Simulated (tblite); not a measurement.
**CH4GeNS2Sb (SMILES N=[C]1[S][GeH2][S][SbH]1) at IPEA1-xTB (GBSA water)**

What is the vertical ionisation energy of CH4GeNS2Sb at IPEA1-xTB (GBSA water)? 

The results are computed with tblite 0.8.0.

## 1. The system as given

CH4GeNS2Sb: 10 atoms, total charge 0, spin state singlet. SMILES: `N=[C]1[S][GeH2][S][SbH]1`. Geometry: a rough force-field guess. This is one conformer, not always the lowest.

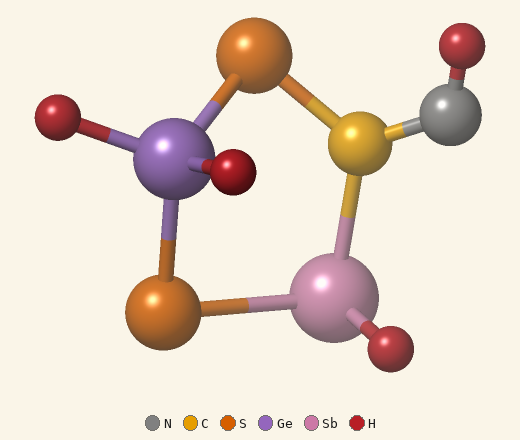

Viewed from a chosen angle; nitrogen grey, carbon amber, sulfur orange, germanium purple, antimony pink, hydrogen red.

## 2. The charge distribution at IPEA1-xTB (GBSA water)

molecule.xyz reads:

```xyz
10

N      1.748300    -1.011000    -1.040200
C      1.240700    -0.159300    -0.168600
S      0.730700    -0.740200     1.436500
Ge    -1.243800    -0.154200     0.979400
S     -1.289100     1.986200     0.432700
Sb     0.910600     1.910500    -0.669200
H      1.859700    -1.963200    -0.835800
H     -1.785100    -0.974500    -0.233400
H     -2.225000    -0.381600     2.257000
H      0.136000     1.436100    -2.155500
```

calc.py reads:

```python
import json
import numpy as np
from tblite.interface import Calculator
from tblite.interface import symbols_to_numbers

symbols = list(map(str, np.loadtxt("molecule.xyz", skiprows=2, usecols=0, dtype=str, ndmin=1)))
numbers = np.array(symbols_to_numbers(symbols))
positions = np.loadtxt("molecule.xyz", skiprows=2, usecols=(1, 2, 3), ndmin=2) / 0.5291772

calc = Calculator("IPEA1-xTB", numbers, positions, charge=0, uhf=0)
calc.add("gbsa-solvation", "water")
calc.add("bond-orders")
calc.add("molecular-multipoles")
wfn = calc.singlepoint()

thr = 0.1
print(f"Total energy: {wfn.get('energy'):.8f} Eh")
eps = np.atleast_2d(wfn.get("orbital-energies")) * 27.211386
occ = np.atleast_2d(wfn.get("orbital-occupations"))
filled = occ.sum(axis=0) if eps.shape[0] == 1 else occ[0]
homo = np.nonzero(filled > 0.5)[0].max()
print(f"HOMO {eps[0, homo]:.4f} eV")
if homo + 1 < eps.shape[1]:
    print(f"LUMO {eps[0, homo + 1]:.4f} eV, gap {eps[0, homo + 1] - eps[0, homo]:.4f} eV")
mu = wfn.get("dipole") * 2.541746
print(f"dipole: {np.linalg.norm(mu):.4f} D, components " + " ".join(f"{c:.4f}" for c in mu))
q = wfn.get("charges")
print("atom     charge    atomic energy/Eh")
for i, (s, e) in enumerate(zip(symbols, wfn.get("energies"))):
    print(f"{s:<2}{i + 1:<3} {q[i]:9.4f} {e:14.6f}")
bo = wfn.get("bond-orders")
bo = bo[..., 0] if bo.ndim == 3 else bo
print("Wiberg-Mayer bond orders above {}:".format(thr))
for i in range(len(symbols)):
    for k in range(i):
        if bo[i, k] > thr:
            print(f"  {symbols[k]}{k + 1}-{symbols[i]}{i + 1}  {bo[i, k]:.3f}")
print("traceless quadrupole (xx xy yy xz yz zz, e bohr^2):", np.round(wfn.get("quadrupole"), 4))
out = {k: np.asarray(wfn.get(k)).tolist() for k in ("energy", "gradient", "charges", "dipole", "orbital-energies", "orbital-occupations", "bond-orders", "energies", "quadrupole")}
out.update(symbols=symbols, positions=(positions * 0.529177210903).tolist())
json.dump(out, open("results.json", "w"))
```

Started as:

```bash
$ python calc.py
```

Output:

```text
------------------------------------------------------------
  cycle        total energy    energy error   density error
------------------------------------------------------------
      1     -20.25892193857  -2.0401786E+01   5.1276778E-01
      2     -20.27686229655  -1.7940358E-02   3.5075341E-01
      3     -20.62697724690  -3.5011495E-01   2.1244711E-01
      4     -20.71885103670  -9.1873790E-02   1.4075917E-01
      5     -20.78544105751  -6.6590021E-02   2.1366125E-02
      6     -20.78857833194  -3.1372744E-03   9.4413156E-03
      7     -20.78909706750  -5.1873556E-04   2.3706252E-03
      8     -20.78909836908  -1.3015780E-06   1.0327510E-03
      9     -20.78910150481  -3.1357301E-06   4.3428391E-04
     10     -20.78910215015  -6.4533998E-07   4.1647204E-05
     11     -20.78910215553  -5.3820841E-09   1.4458718E-05
------------------------------------------------------------

 total:                                   0.010 sec
Total energy: -20.78910216 Eh
HOMO -11.6846 eV
LUMO -7.7674 eV, gap 3.9172 eV
dipole: 2.4684 D, components 2.3048 -0.4427 -0.7646
atom     charge    atomic energy/Eh
N 1     -0.3065      -3.744051
C 2      0.0960      -2.374740
S 3     -0.0487      -3.833729
Ge4     -0.2285      -2.513627
S 5     -0.1299      -3.812167
Sb6      0.3802      -2.450529
H 7      0.2052      -0.540003
H 8      0.0065      -0.523846
H 9      0.0002      -0.521361
H 10     0.0255      -0.475049
Wiberg-Mayer bond orders above 0.1:
  N1-C2  1.918
  C2-S3  1.009
  C2-Ge4  0.131
  S3-Ge4  1.371
  Ge4-S5  1.320
  C2-Sb6  0.920
  Ge4-Sb6  0.124
  S5-Sb6  1.016
  N1-H7  0.953
  Ge4-H8  0.924
  Ge4-H9  0.895
  Sb6-H10  0.991
traceless quadrupole (xx xy yy xz yz zz, e bohr^2): [-1.2516  8.4171  3.2016  8.5909 -3.4729 -1.9501]
```

It took 0.16 s on 1 thread of Arm Neoverse V1, shared host.

Atomic charges (e):

```csv
atom,Mulliken
N1,-0.307
C2,+0.096
S3,-0.049
Ge4,-0.229
S5,-0.130
Sb6,+0.380
H7,+0.205
H8,+0.006
H9,+0.000
H10,+0.026
```

## 3. The doublet cation

molecule.xyz is that of step 2.

job.py reads:

```python
import json
import numpy as np
from tblite.interface import Calculator
from tblite.interface import symbols_to_numbers

symbols = list(map(str, np.loadtxt("molecule.xyz", skiprows=2, usecols=0, dtype=str, ndmin=1)))
numbers = np.array(symbols_to_numbers(symbols))
positions = np.loadtxt("molecule.xyz", skiprows=2, usecols=(1, 2, 3), ndmin=2) / 0.529177210903

tb = Calculator("IPEA1-xTB", numbers, positions, charge=1, uhf=1)
tb.add("gbsa-solvation", "water")
tb.add("bond-orders")
tb.add("molecular-multipoles")
sp = tb.singlepoint()

thr = 0.3
print(f"E(total): {sp.get('energy'):.8f} Eh")
eps = np.atleast_2d(sp.get("orbital-energies")) * 27.211386
occ = np.atleast_2d(sp.get("orbital-occupations"))
filled = occ.sum(axis=0) if eps.shape[0] == 1 else occ[0]
homo = np.nonzero(filled > 0.5)[0].max()
print("  MO   occupation   energy/eV")
for i in range(max(0, homo - 4), min(eps.shape[1], homo + 5)):
    print(f"{i + 1:4d} {filled[i]:10.4f} {eps[0, i]:12.4f}")
mu = sp.get("dipole") * 2.541746
print(f"Dipole moment: {np.linalg.norm(mu):.4f} D, components " + " ".join(f"{c:.4f}" for c in mu))
q = sp.get("charges")
print("atom     charge    atomic energy/Eh")
for i, (s, e) in enumerate(zip(symbols, sp.get("energies"))):
    print(f"{s:<2}{i + 1:<3} {q[i]:9.4f} {e:14.6f}")
bo = sp.get("bond-orders")
bo = bo[..., 0] if bo.ndim == 3 else bo
print("Wiberg-Mayer bond orders above {}:".format(thr))
for i in range(len(symbols)):
    for k in range(i):
        if bo[i, k] > thr:
            print(f"  {symbols[k]}{k + 1}-{symbols[i]}{i + 1}  {bo[i, k]:.3f}")
print("traceless quadrupole (xx xy yy xz yz zz, e bohr^2):", np.round(sp.get("quadrupole"), 4))
out = {k: np.asarray(sp.get(k)).tolist() for k in ("energy", "gradient", "charges", "dipole", "orbital-energies", "orbital-occupations", "bond-orders", "energies", "quadrupole")}
out.update(symbols=symbols, positions=(positions * 0.529177210903).tolist())
json.dump(out, open("results.json", "w"))
```

Started as:

```bash
$ python job.py
```

Output:

```text
------------------------------------------------------------
  cycle        total energy    energy error   density error
------------------------------------------------------------
      1     -19.71954509164  -1.9862409E+01   5.3210816E-01
      2     -19.42095648751   2.9858860E-01   4.0034043E-01
      3     -20.19017692771  -7.6922044E-01   2.2172905E-01
      4     -20.26386821344  -7.3691286E-02   1.5168049E-01
      5     -20.34690747025  -8.3039257E-02   3.0741165E-02
      6     -20.35023887605  -3.3314058E-03   1.9922380E-02
      7     -20.35074039481  -5.0151875E-04   1.3527839E-02
      8     -20.35124474957  -5.0435476E-04   4.7636107E-03
      9     -20.35134294892  -9.8199358E-05   1.7071598E-03
     10     -20.35134673290  -3.7839773E-06   5.9193793E-04
     11     -20.35134743867  -7.0576772E-07   5.7778111E-04
     12     -20.35134867286  -1.2341893E-06   1.1193338E-04
     13     -20.35134867145   1.4038939E-09   1.1720045E-04
     14     -20.35134872172  -5.0262610E-08   1.0072472E-05
------------------------------------------------------------

 total:                                   0.012 sec
E(total): -20.35134872 Eh
  MO   occupation   energy/eV
  13     2.0000     -13.3917
  14     2.0000     -13.0616
  15     2.0000     -12.5457
  16     1.8760     -12.2456
  17     1.1240     -12.1446
  18     0.0000      -8.2593
  19     0.0000      -7.7431
  20     0.0000      -7.3729
  21     0.0000      -7.0888
Dipole moment: 3.0315 D, components 2.2843 1.9096 -0.5703
atom     charge    atomic energy/Eh
N 1     -0.2187      -3.684336
C 2      0.1359      -2.369064
S 3      0.1145      -3.761583
Ge4     -0.1456      -2.464832
S 5      0.0771      -3.721028
Sb6      0.4926      -2.402313
H 7      0.2658      -0.525169
H 8      0.0869      -0.491493
H 9      0.0555      -0.500249
H 10     0.1361      -0.431283
Wiberg-Mayer bond orders above 0.3:
  N1-Ge4  0.899
traceless quadrupole (xx xy yy xz yz zz, e bohr^2): [-2.0414  3.4473  6.2451  1.9792 -7.2456 -4.2038]
```

Wall time 0.16 s (1 thread of Arm Neoverse V1, shared host).

Atomic charges (e):

```csv
atom,Mulliken
N1,-0.219
C2,+0.136
S3,+0.114
Ge4,-0.146
S5,+0.077
Sb6,+0.493
H7,+0.266
H8,+0.087
H9,+0.055
H10,+0.136
```

## 4. Summary of results

Level: IPEA1-xTB (GBSA water).

```
                                          quantity         value
                  singlet CH4GeNS2Sb: total energy  -20.78910 Eh
                 singlet CH4GeNS2Sb: dipole moment        2.47 D
                   singlet CH4GeNS2Sb: HOMO energy     -11.68 eV
                   singlet CH4GeNS2Sb: LUMO energy      -7.77 eV
                 singlet CH4GeNS2Sb: HOMO–LUMO gap       3.92 eV
      singlet CH4GeNS2Sb: largest force on an atom    7.411 eV/Å
                      doublet cation: total energy  -20.35135 Eh
              doublet cation: HOMO energy (α spin)     -12.14 eV
              doublet cation: LUMO energy (α spin)      -8.26 eV
          doublet cation: largest force on an atom    8.569 eV/Å
vertical ionisation energy (to the doublet cation)     11.912 eV
```

**Reading.** The vertical ionisation energy comes to 11.91 eV (275 kcal/mol). The largest force (singlet CH4GeNS2Sb) is 7.41 eV/Å: the shape isn't a stationary point for this species at this level. The continuum is in equilibrium with both charges, so this lies below a true vertical value in solution, where the slow polarisation stays frozen. No empirical shift is applied, and without it xTB methods put this difference several eV too high. Mulliken charges (doublet cation) run from -0.22 on N1 to +0.49 on Sb6.
